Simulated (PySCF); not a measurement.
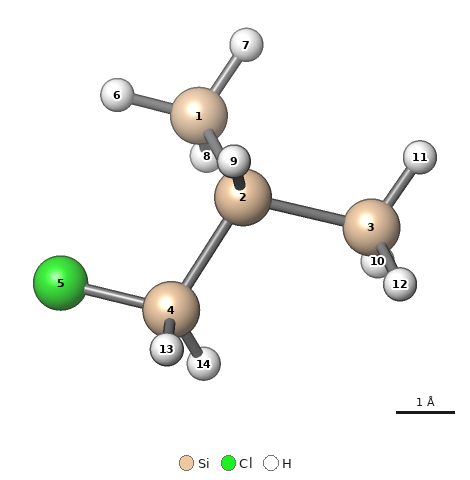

Fig. 1: The input geometry (ball-and-stick view, seen at a tilt; atoms are numbered from 1 in the order of the input). Bond lengths as drawn: Cl–Si 2.08 Å, H–Si 1.49 to 1.50 Å and Si–Si 2.34 Å.

**Run report: Si4H9Cl, NMR shielding calculation**

System: Si4H9Cl.
Method: GIAO PBE0/pcSseg-1 NMR shielding, non-relativistic, IEF-PCM acetonitrile (PySCF 2.14.0).

The geometry comes from this level: PBE0-D3(BJ)/def2-SVP. It belongs to a series of runs on one base structure; here: solvent acetonitrile. Figures and captions count atoms from 1; the log counts them from 0 in places.

Input:
```
{"job": {"kind": "nmr", "xc": "PBE0", "basis": "pcSseg-1", "solvent": "acetonitrile", "pop": false}, "charge": 0, "multiplicity": 1}
Si    -1.865880     1.079530    -0.258338
Si     0.053312     0.135335     0.701747
Si     1.958154     1.076054    -0.290516
Si     0.030479    -2.161659     0.245140
Cl    -1.943584    -2.820201     0.232210
H     -3.101307     0.509025     0.354188
H     -1.850155     2.561592    -0.059358
H     -1.853452     0.789941    -1.724653
H      0.071359     0.347532     2.184541
H      1.872258     0.864378    -1.768527
H      2.026505     2.542859    -0.011756
H      3.203058     0.422319     0.218700
H      0.775750    -2.952194     1.267529
H      0.609650    -2.436936    -1.103250
```

The first line tells a small driver script what to run in PySCF; the rest is the geometry in Å.

Command:
```bash
OMP_NUM_THREADS=1 python <driver script> task.json out
```

Output:
```
coarse grid: 13704 points
cycle   1  E = -1622.8758871217  dE = -1.954e-01  |g| = 2.458e-01  |ddm| = 3.275e+00
cycle   2  E = -1622.8787014457  dE = -2.814e-03  |g| = 2.327e-01  |ddm| = 5.845e-01
cycle   3  E = -1622.8921901587  dE = -1.349e-02  |g| = 2.145e-02  |ddm| = 3.076e-01
cycle   4  E = -1622.8922787083  dE = -8.855e-05  |g| = 4.780e-03  |ddm| = 2.687e-02
cycle   5  E = -1622.8922832822  dE = -4.574e-06  |g| = 1.603e-03  |ddm| = 8.955e-03
final grid: 107800 points
cycle   6  E = -1622.9174787458  dE = -1.495e-05  |g| = 3.238e-03  |ddm| = 1.270e-02
cycle   7  E = -1622.9174790736  dE = -3.278e-07  |g| = 2.007e-03  |ddm| = 4.546e-03
cycle   8  E = -1622.9174797973  dE = -7.237e-07  |g| = 3.875e-04  |ddm| = 2.553e-03
cycle   9  E = -1622.9174798376  dE = -4.032e-08  |g| = 4.980e-05  |ddm| = 5.008e-04
cycle  10  E = -1622.9174798382  dE = -5.357e-10  |g| = 8.122e-06  |ddm| = 7.805e-05
```

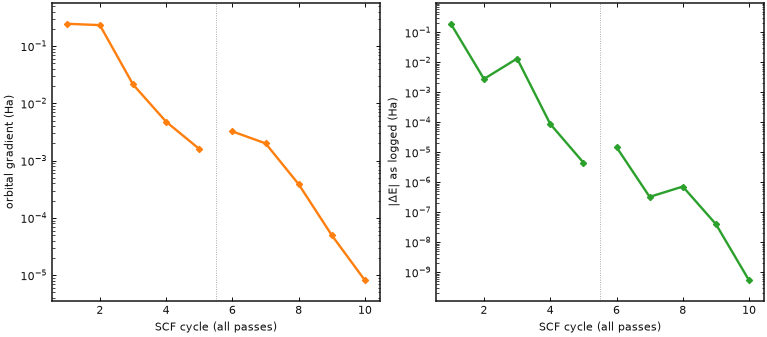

Fig. 2: Convergence of the self-consistent field: orbital gradient and size of the energy change against the SCF cycle. The dotted line marks the change from a coarse to the final integration grid. The first 5 cycles use a coarse grid, the final grid takes over at cycle 6, and the field converges after 10 cycles in all.

```
converged SCF energy = -1622.9174798382

GIAO shielding tensors (ppm)
atom      isotropic    diamagn.    paramagn.     s11        s22        s33       span
  0 Si     455.899     880.239    -424.340    451.488    453.778    462.430     10.942
  1 Si     473.578     882.668    -409.090    461.045    475.763    483.927     22.883
  2 Si     456.018     880.030    -424.011    448.194    454.104    465.758     17.564
  3 Si     362.867     878.160    -515.293    289.907    356.332    442.362    152.455
  4 Cl    1030.906    1148.750    -117.845    976.360   1051.957   1064.401     88.041
  5 H       27.412      29.093      -1.682     23.244     26.551     32.440      9.196
  6 H       27.560      28.979      -1.419     23.911     25.393     33.375      9.464
  7 H       27.674      29.376      -1.702     24.838     25.641     32.544      7.706
  8 H       27.799      30.068      -2.269     24.395     25.103     33.898      9.503
  9 H       27.718      29.209      -1.491     24.405     26.115     32.634      8.229
 10 H       27.555      28.779      -1.224     23.947     25.405     33.313      9.366
 11 H       27.611      28.690      -1.079     23.876     25.575     33.383      9.507
 12 H       25.725      27.856      -2.130     21.257     24.855     31.064      9.807
 13 H       25.978      28.522      -2.545     21.461     25.621     30.851      9.391
```

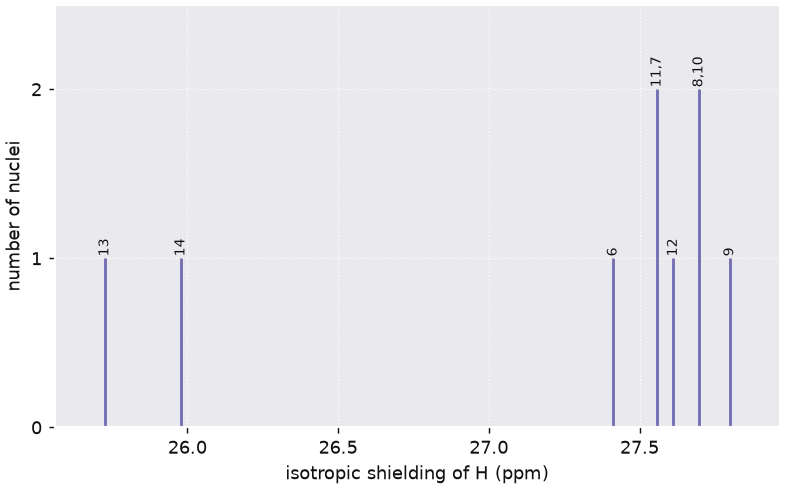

Fig. 3: Isotropic shieldings of the hydrogen nuclei in this fixed geometry, labelled by atom number; shielding grows to the right, so chemical shift grows to the left. The least shielded is H13 (25.7 ppm), the most shielded H9 (27.8 ppm).

Results in brief:

| quantity | value |
| --- | --- |
| outcome | converged |
| total energy | −1622.917480 hartree |
| HOMO | −7.91 eV |
| LUMO | −0.73 eV |
| dipole moment | 2.31 D |
| isotropic shielding, Si | 362.9 to 473.6 ppm |
| isotropic shielding, Cl | 1030.9 ppm |
| isotropic shielding, H | 25.7 to 27.8 ppm |
| hardware | 1 CPU thread, shared host |
| wall time | 34 s |
| peak memory | 0.93 GiB |

Hardware used: one thread of Intel Xeon at 2.5 GHz. The machine was shared with other jobs.
